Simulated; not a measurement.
# Band gap in an electric field: honeycomb ZnO five layers, AA'

Runs of a honeycomb ZnO five layers, AA', by PBE; each point is a run of its own.

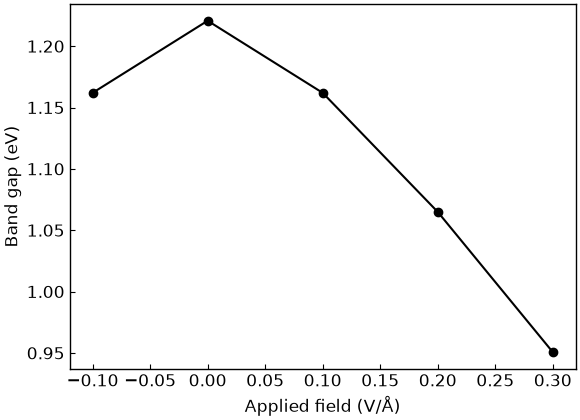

Without a field the gap is 1.22 eV; at 0.3 V/Å it is 0.95 eV.

| Applied field (V/Å) | Band gap (eV) |
| --- | --- |
| −0.1 | 1.16 |
| 0 | 1.22 |
| 0.1 | 1.16 |
| 0.2 | 1.06 |
| 0.3 | 0.951 |

Unless a measurement is named, the values are calculated.

Measured cost of this study's runs, whether or not they are used above (PBE-D3(BJ), ZnO, 10 atoms, k-mesh 18×18×1, cutoff 420 eV), all on 4 threads of Arm Neoverse V1, shared host:

| run | runs | wall time |
| --- | --- | --- |
| SCF, bands and DOS | 1 | 34 s |
| SCF and bands | 4 | 38 to 39 s each |
